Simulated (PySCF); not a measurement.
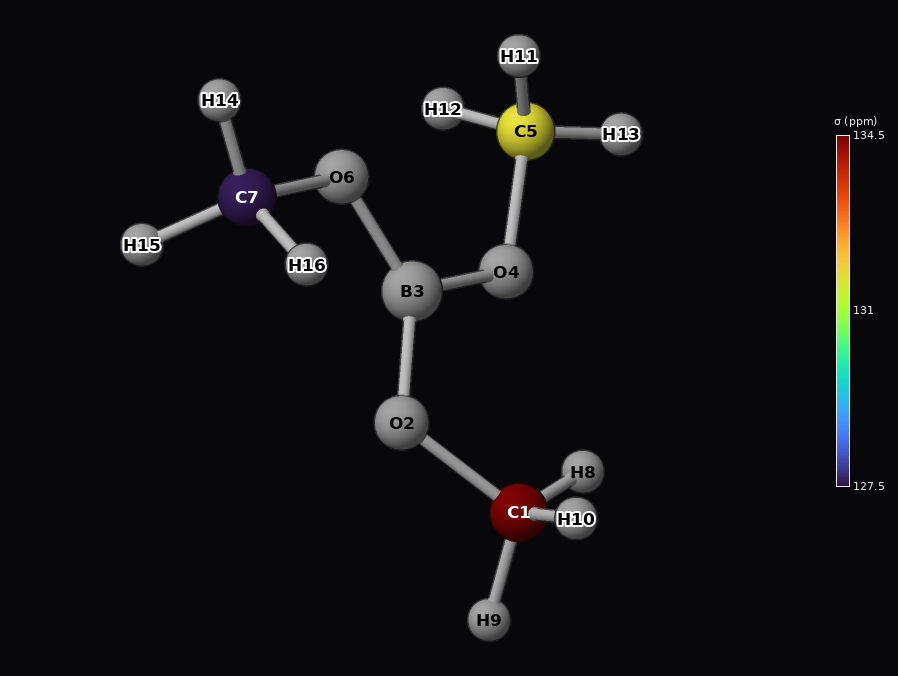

Atoms are coloured by their isotropic NMR shieldings (C only, the others grey). Geometry: a frame of a GFN2-xTB molecular-dynamics simulation, not a minimum. Properties computed with GIAO PBE0/pcSseg-1 NMR shielding, non-relativistic, gas phase (PySCF 2.14.0).

Give the isotropic NMR shieldings of the C atoms atom by atom.

| atom | σ (ppm) |
| --- | --- |
| C1 | 134.5 |
| C5 | 131.7 |
| C7 | 127.6 |

Run time: the PBE0/pcSseg-1 NMR shielding run behind this (16 atoms in its input) needed 51 s on one thread (processor not recorded).
